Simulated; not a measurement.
# CH3BClFO (methoxychlorofluoroborane) at wB97M-V/cc-pVDZ

What is the vertical singlet–triplet gap of CH3BClFO (methoxychlorofluoroborane) at wB97M-V/cc-pVDZ? 

Program for the calculation: unnamed code.

134 further runs of the same task are left out: 134 set aside as unsound or not needed. Runs told in other sessions of the task aren't counted.

### Step 1. The system as given

CH3BClFO: 8 atoms, total charge 0, spin state singlet. As SMILES, `COB(F)Cl`. Geometry: relaxed at PBE0-D4/def2-TZVP. This is one conformer, not always the lowest.

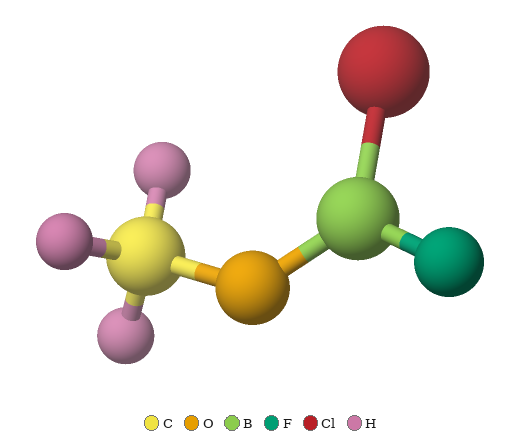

The structure, seen from a chosen angle (carbon yellow, oxygen amber, boron green, fluorine teal, chlorine red, hydrogen pink).

### Step 2. A single-point energy at wB97M-V/cc-pVDZ

Input file run.yaml:

```yaml
crystal:
  periodic: [false, false, false]
  atoms:
    - {symbol: C, position_ang: [0.662000, -0.415400, 0.804600]}
    - {symbol: O, position_ang: [-0.122300, -0.654500, -0.347500]}
    - {symbol: B, position_ang: [-0.782400, 0.264900, -1.051400]}
    - {symbol: F, position_ang: [-1.466600, -0.129900, -2.108800]}
    - {symbol: Cl, position_ang: [-0.801800, 1.985600, -0.658500]}
    - {symbol: H, position_ang: [1.700600, -0.658800, 0.576000]}
    - {symbol: H, position_ang: [0.308900, -1.072800, 1.599700]}
    - {symbol: H, position_ang: [0.593700, 0.623700, 1.130000]}
basis:
  gaussian:
    orbitals: cc-pVDZ
magnetization:
  spin_polarized: false
hamiltonian:
  xc: {name: wB97M-V}
accuracy: high
output:
  orbitals: {seedname: orbitals}
```

Started as:

```console
$ dft run run.yaml --threads 1 --pin off --max-ram 3480MiB --events-out events.jsonl --progress --plain --runs-dir runs
```

Standard output:

```text
Warning: RAYON_NUM_THREADS=1 ignored (pool sized by the plan → 1); use --threads N
Functional definition: wB97M-V
  name "wB97M-V"
  parameter omega = 0.3/bohr
  parameter cx = 0.15
  parameter cx01 = 1.007
  parameter cx10 = 0.259
  parameter css00 = 0.443
  parameter css04 = -1.437
  parameter css10 = -4.535
  parameter css20 = -3.390
  parameter css43 = 4.278
  parameter cos00 = 1.000
  parameter cos10 = 1.358
  parameter cos20 = 2.924
  parameter cos21 = -8.812
  parameter cos60 = -1.390
  parameter cos61 = 9.142
  parameter b = 6.0
  parameter c = 0.01
  gx(w, u) = 1 - cx + cx01*u + cx10*w
  gss(w, u) = css00 + css04*u^4 + css10*w + css20*w^2 + css43*w^4*u^3
  gos(w, u) = cos00 + cos10*w + (cos20 + cos21*u)*w^2 + (cos60 + cos61*u)*w^6
  exchange = spin_sum(e_x_unif_sr(omega)*gx(b97_w, b97_u_x)) + cx*exact_x_sr(omega) + exact_x_lr(omega)
  correlation = spin_sum(e_c_pw_mod_same_spin*gss(b97_w, b97_u_same))
      + integral(e_c_pw_mod_opposite_spin*gos(b97_w_opposite, b97_u_opposite)) + vv10(b, c)
2055 factors; integrals over basis functions are off by at most 3.5e-9 eV
356 factors; integrals over basis functions are off by at most 2.1e-9 eV
mean field evaluation 1: about -19047.3329 eV, gradient 4.0e1 eV
mean field evaluation 2: about -19047.6880 eV, gradient 4.1e1 eV
mean field evaluation 4: about -19050.3014 eV, gradient 1.6e0 eV
mean field evaluation 8: about -19050.4438 eV, gradient 2.1e-1 eV
mean field evaluation 16: about -19050.4439 eV, gradient 6.0e-5 eV
mean field -19050.44386790 eV, -700.0908992907 hartree, gradient 7.8e-8 eV, S^2 0.000000; 0 other end points of the search recorded, 0 dependent functions left out
reference -19050.44387190 eV, -700.0908994377 hartree; 24, 24 occupied and 65, 65 virtual orbitals, 2055 factors
Total energy: -19050.44387190 eV, -700.0908994377 hartree
```

Run time: 57 s. Hardware: 1 thread of Arm Neoverse V2, shared host; peak memory 0.57 GiB.

### Step 3. The triplet

Input file input.yaml:

```yaml
crystal:
  periodic: [false, false, false]
  atoms:
    - {symbol: C, position_ang: [0.662000, -0.415400, 0.804600]}
    - {symbol: O, position_ang: [-0.122300, -0.654500, -0.347500]}
    - {symbol: B, position_ang: [-0.782400, 0.264900, -1.051400]}
    - {symbol: F, position_ang: [-1.466600, -0.129900, -2.108800]}
    - {symbol: Cl, position_ang: [-0.801800, 1.985600, -0.658500]}
    - {symbol: H, position_ang: [1.700600, -0.658800, 0.576000]}
    - {symbol: H, position_ang: [0.308900, -1.072800, 1.599700]}
    - {symbol: H, position_ang: [0.593700, 0.623700, 1.130000]}
basis:
  gaussian:
    orbitals: cc-pVDZ
magnetization:
  spin_polarized: true
  initial_magnetization: 2
hamiltonian:
  xc: {name: wB97M-V}
accuracy: high
output:
  orbitals: {seedname: orbitals}
```

Started as:

```console
$ dft run input.yaml --threads 1 --pin off --max-ram 3480MiB --events-out events.jsonl --progress --plain --runs-dir runs
```

Standard output:

```text
Warning: RAYON_NUM_THREADS=1 ignored (pool sized by the plan → 1); use --threads N
[... 19 set-up lines as earlier in the session ...]
  gx(w, u) = 1 - cx + cx01*u + cx10*w
  gss(w, u) = css00 + css04*u^4 + css10*w + css20*w^2 + css43*w^4*u^3
  gos(w, u) = cos00 + cos10*w + (cos20 + cos21*u)*w^2 + (cos60 + cos61*u)*w^6
[... 2 set-up lines as earlier in the session ...]
      + integral(e_c_pw_mod_opposite_spin*gos(b97_w_opposite, b97_u_opposite)) + vv10(b, c)
2055 factors; integrals over basis functions are off by at most 3.5e-9 eV
356 factors; integrals over basis functions are off by at most 2.1e-9 eV
mean field evaluation 1: about -19031.4007 eV, gradient 4.1e1 eV
mean field evaluation 2: about -19014.3769 eV, gradient 7.7e1 eV
mean field evaluation 4: about -19039.8403 eV, gradient 5.6e0 eV
mean field evaluation 8: about -19040.2463 eV, gradient 7.8e-1 eV
mean field evaluation 16: about -19040.5288 eV, gradient 1.7e-1 eV
mean field evaluation 32: about -19042.1231 eV, gradient 3.7e-4 eV
mean field -19042.12312833 eV, -699.7851177515 hartree, gradient 2.0e-8 eV, S^2 2.004377; 6 other end points of the search recorded, 0 dependent functions left out
reference -19042.12313217 eV, -699.7851178925 hartree; 25, 23 occupied and 64, 66 virtual orbitals, 2055 factors
Total energy: -19042.12313217 eV, -699.7851178925 hartree
```

Wall time 2.3 min (1 thread of Arm Neoverse V2, shared host); peak memory 1 GiB.

### Step 4. Summary of results

At wB97M-V/cc-pVDZ:

| quantity | value |
| --- | --- |
| singlet: total energy | -700.09090 Eh |
| singlet: HOMO energy | -11.45 eV |
| singlet: LUMO energy | 3.05 eV |
| singlet: HOMO–LUMO gap | 14.49 eV |
| triplet: total energy | -699.78512 Eh |
| triplet: HOMO energy (highest over α and β) | -3.22 eV |
| triplet: ⟨S²⟩ | 2.004 |
| vertical energy of the triplet above the singlet | 8.321 eV |

At this shape the triplet lies 8.32 eV (803 kJ/mol) above the singlet.
